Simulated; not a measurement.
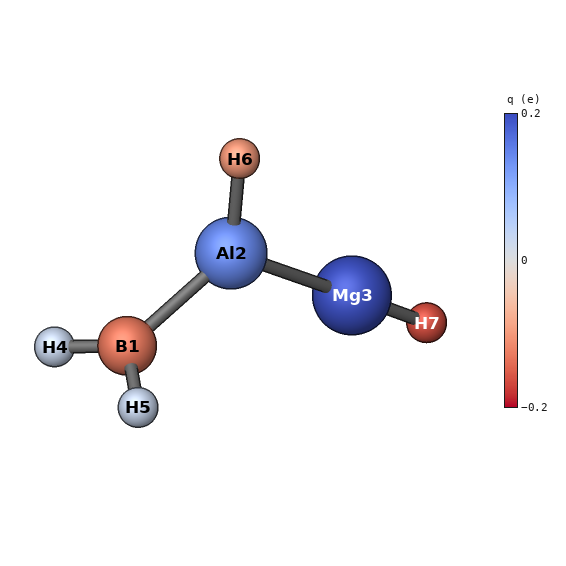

Atoms are coloured by their Mulliken charges. The computed structure is the end point of a PBE0-D4/def2-TZVP optimisation. No frequency run is at hand to confirm it as a minimum. Method: RKS PBE0-D4/def2-TZVP.

**Which atom carries the highest charge (most positive or least negative)?**

Mg3 (0.19 e).

**And the lowest?**

H7 (−0.16 e).

List the Mulliken charges.

```tsv
atom	value (e)
B1	−0.13
Al2	0.14
Mg3	0.19
H4	0.03
H5	0.03
H6	−0.10
H7	−0.16
```

Mulliken values depend strongly on the basis set and can even reverse the polarity of a bond.

The PBE0-D4/def2-TZVP relaxation behind this (7 atoms in its input) took 28 s of wall time on 2 threads of Intel Xeon at 2.3 GHz. The host was shared, so the time is rough. The program was a development build.
